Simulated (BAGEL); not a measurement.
# CH5BClO− (SMILES CO[BH2-]Cl) at HF/3-21G (density fitting with qzvpp-jkfit)

Aim: the vertical singlet–triplet gap of CH5BClO− at HF/3-21G (density fitting with qzvpp-jkfit), from 2 runs. 

Program for the calculation: BAGEL 1.2.2.

4 further runs of the same task are left out: 4 that didn't finish.

## Step 1: Starting point

CH5BClO−: 9 atoms, total charge -1, spin state singlet. As SMILES, `CO[BH2-]Cl`. Geometry: relaxed at GFN2-xTB. This is one conformer, not always the lowest.

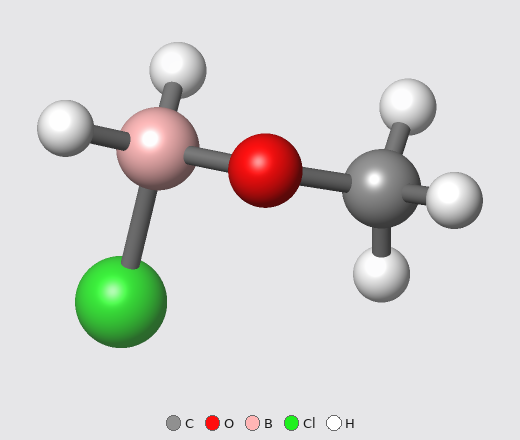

Viewed from a chosen angle; carbon grey, oxygen red, boron pink, chlorine green, hydrogen white.

## Step 2: A single-point energy at HF/3-21G (density fitting with qzvpp-jkfit)

calc.json reads:

```json
{ "bagel" : [

{
  "title" : "molecule",
  "basis" : "3-21g",
  "df_basis" : "qzvpp-jkfit",
  "angstrom" : true,
  "geometry" : [
    { "atom" : "C", "xyz" : [      -0.086810,       1.195690,       0.242840 ] },
    { "atom" : "O", "xyz" : [       0.795580,       0.227980,      -0.203260 ] },
    { "atom" : "B", "xyz" : [       0.329410,      -1.143120,      -0.142950 ] },
    { "atom" : "Cl", "xyz" : [      -1.086130,      -1.390280,      -1.424870 ] },
    { "atom" : "H", "xyz" : [      -1.004390,       1.223220,      -0.364980 ] },
    { "atom" : "H", "xyz" : [      -0.388630,       1.022330,       1.291410 ] },
    { "atom" : "H", "xyz" : [       0.407050,       2.174230,       0.177440 ] },
    { "atom" : "H", "xyz" : [      -0.181000,      -1.440460,       0.918460 ] },
    { "atom" : "H", "xyz" : [       1.214930,      -1.869600,      -0.494090 ] }
  ]
},

{
  "title" : "hf",
  "charge" : -1
},

{
  "title" : "print",
  "file" : "orbitals.molden",
  "orbitals" : true
}

]}
```

Launch:

```sh
$ BAGEL_NUM_THREADS=1 BAGEL calc.json > calc.out
```

Output:

```text
* using 1 threads per process

  ===============================================================
  ===============================================================

  *** Geometry ***

  { "atom" : "C", "xyz" : [     -0.164047,      2.259527,      0.458901 ] },
  { "atom" : "O", "xyz" : [      1.503428,      0.430820,     -0.384106 ] },
  { "atom" : "B", "xyz" : [      0.622495,     -2.160184,     -0.270136 ] },
  { "atom" : "Cl", "xyz" : [     -2.052488,     -2.627248,     -2.692614 ] },
  { "atom" : "H", "xyz" : [     -1.898022,      2.311551,     -0.689712 ] },
  { "atom" : "H", "xyz" : [     -0.734404,      1.931924,      2.440411 ] },
  { "atom" : "H", "xyz" : [      0.769213,      4.108699,      0.335313 ] },
  { "atom" : "H", "xyz" : [     -0.342040,     -2.722075,      1.735638 ] },
  { "atom" : "H", "xyz" : [      2.295885,     -3.533032,     -0.933695 ] },

  Number of auxiliary basis functions:      445

  Since a DF basis is specified, we compute 2- and 3-index integrals:
    o Being stored without compression. Storage requirement is 0.009 GB

  Number of basis functions:       50
  Number of electrons      :       41

    * METHOD: MOLECULE                             0.12

  *** RHF ***

  === Nuclear Repulsion ===
   150.5402655147

      * DIIS with orbital gradients will be used.

  === RHF iteration (3-21g) ===
      0       -596.82473397          0.02141155           0.02
      1       -596.90636719          0.01169020           0.02
      2       -596.92988005          0.00187116           0.02
      3       -596.93076230          0.00032071           0.02
      4       -596.93081118          0.00009814           0.02
      5       -596.93081496          0.00001917           0.02
      6       -596.93081514          0.00000581           0.02
      7       -596.93081515          0.00000133           0.02
      8       -596.93081515          0.00000032           0.02
      9       -596.93081515          0.00000010           0.02
     10       -596.93081515          0.00000003           0.02
     11       -596.93081515          0.00000001           0.02
    * SCF iteration converged.

    * Permanent dipole moment:
           (    0.335685,    -1.275626,    -0.450101) a.u.

    * METHOD: HF                                   0.36

    * METHOD: PRINT                                0.00

  ===============================================================
```

Wall time 0.64 s (1 thread of Arm Neoverse V2, shared host).

## Step 3: The triplet at the same level

input.json reads:

```json
{ "bagel": [

{
  "title": "molecule",
  "basis": "3-21g",
  "df_basis": "qzvpp-jkfit",
  "angstrom": true,
  "geometry": [
    { "atom": "C", "xyz": [      -0.086810,       1.195690,       0.242840 ] },
    { "atom": "O", "xyz": [       0.795580,       0.227980,      -0.203260 ] },
    { "atom": "B", "xyz": [       0.329410,      -1.143120,      -0.142950 ] },
    { "atom": "Cl", "xyz": [      -1.086130,      -1.390280,      -1.424870 ] },
    { "atom": "H", "xyz": [      -1.004390,       1.223220,      -0.364980 ] },
    { "atom": "H", "xyz": [      -0.388630,       1.022330,       1.291410 ] },
    { "atom": "H", "xyz": [       0.407050,       2.174230,       0.177440 ] },
    { "atom": "H", "xyz": [      -0.181000,      -1.440460,       0.918460 ] },
    { "atom": "H", "xyz": [       1.214930,      -1.869600,      -0.494090 ] }
  ]
},

{ "title": "uhf", "charge": -1, "nopen": 2 },

{ "title": "print", "file": "orbitals.molden", "orbitals": true }

]}
```

Launch:

```sh
$ BAGEL_NUM_THREADS=1 BAGEL input.json > input.out
```

Output:

```text
* using 1 threads per process

  ===============================================================
  ===============================================================

  *** Geometry ***

  { "atom" : "C", "xyz" : [     -0.164047,      2.259527,      0.458901 ] },
  { "atom" : "O", "xyz" : [      1.503428,      0.430820,     -0.384106 ] },
  { "atom" : "B", "xyz" : [      0.622495,     -2.160184,     -0.270136 ] },
  { "atom" : "Cl", "xyz" : [     -2.052488,     -2.627248,     -2.692614 ] },
  { "atom" : "H", "xyz" : [     -1.898022,      2.311551,     -0.689712 ] },
  { "atom" : "H", "xyz" : [     -0.734404,      1.931924,      2.440411 ] },
  { "atom" : "H", "xyz" : [      0.769213,      4.108699,      0.335313 ] },
  { "atom" : "H", "xyz" : [     -0.342040,     -2.722075,      1.735638 ] },
  { "atom" : "H", "xyz" : [      2.295885,     -3.533032,     -0.933695 ] },

  Number of auxiliary basis functions:      445

  Since a DF basis is specified, we compute 2- and 3-index integrals:
    o Being stored without compression. Storage requirement is 0.009 GB

  Number of basis functions:       50
  Number of electrons      :       41

    * METHOD: MOLECULE                             0.12

  *** Open-shell HF ***

  === Nuclear Repulsion ===
   150.5402655147

      * DIIS with orbital gradients will be used.

  === UHF iteration (3-21g) ===
      0       -596.44282177          0.04415244           0.05
      1       -596.53322673          0.02864561           0.05
      2       -596.55771338          0.01982117           0.05
      3       -596.57507084          0.00147122           0.05
      4       -596.57649810          0.00091103           0.05
      5       -596.57719696          0.00063041           0.05
      6       -596.57806986          0.00041264           0.05
      7       -596.57837688          0.00035447           0.05
      8       -596.57859257          0.00031812           0.05
      9       -596.57881562          0.00027486           0.05
     10       -596.57903732          0.00020686           0.05
     11       -596.57918492          0.00015201           0.05
     12       -596.57924599          0.00012009           0.05
     13       -596.57928701          0.00009229           0.05
     14       -596.57931059          0.00007334           0.05
     15       -596.57932196          0.00005684           0.05
     16       -596.57932893          0.00004426           0.05
     17       -596.57933169          0.00003940           0.05
     18       -596.57933564          0.00003184           0.05
     19       -596.57934005          0.00002408           0.05
     20       -596.57934061          0.00001968           0.05
     21       -596.57934169          0.00001736           0.05
     22       -596.57934281          0.00001257           0.05
     23       -596.57934347          0.00000977           0.05
     24       -596.57934373          0.00000824           0.05
     25       -596.57934402          0.00000655           0.05
     26       -596.57934417          0.00000476           0.05
     27       -596.57934421          0.00000393           0.05
     28       -596.57934424          0.00000354           0.05
     29       -596.57934428          0.00000263           0.05
     30       -596.57934429          0.00000208           0.05
     31       -596.57934430          0.00000182           0.05
     32       -596.57934432          0.00000129           0.05
     33       -596.57934432          0.00000092           0.05
     34       -596.57934432          0.00000075           0.05
     35       -596.57934432          0.00000058           0.05
     36       -596.57934432          0.00000042           0.05
     37       -596.57934432          0.00000035           0.05
     38       -596.57934432          0.00000029           0.05
     39       -596.57934432          0.00000021           0.05
     40       -596.57934432          0.00000016           0.05
     41       -596.57934432          0.00000014           0.05
     42       -596.57934432          0.00000012           0.05
     43       -596.57934432          0.00000010           0.05
     44       -596.57934432          0.00000009           0.05
     45       -596.57934432          0.00000007           0.05
     46       -596.57934432          0.00000003           0.05
     47       -596.57934432          0.00000003           0.05
     48       -596.57934432          0.00000002           0.05
     49       -596.57934432          0.00000002           0.05
     50       -596.57934432          0.00000002           0.05
     51       -596.57934432          0.00000001           0.05
     52       -596.57934432          0.00000001           0.05
     53       -596.57934432          0.00000001           0.05
    * SCF iteration converged.

    * S^2 (UHF) is 2.0131

    * Permanent dipole moment:
           (    0.735718,    -1.105228,    -0.421048) a.u.

    * METHOD: UHF                                  2.59

    * METHOD: PRINT                                0.00

  ===============================================================
```

Wall time 2.9 s (1 thread of Arm Neoverse V2, shared host).

## Step 4: Summary of results

At HF/3-21G (density fitting with qzvpp-jkfit):

```
                                                      quantity          value
                                         singlet: total energy  -596.93082 Eh
                                          singlet: HOMO energy       -4.94 eV
                                          singlet: LUMO energy       12.16 eV
singlet: HOMO–LUMO gap (to an unbound level, set by the basis)       17.10 eV
                                         triplet: total energy  -596.57934 Eh
                                                 triplet: ⟨S²⟩          2.013
              vertical energy of the triplet above the singlet       9.564 eV
```

**Reading.** At this shape the triplet lies 9.56 eV (923 kJ/mol) above the singlet. For an anion a state so high probably lies above electron detachment.
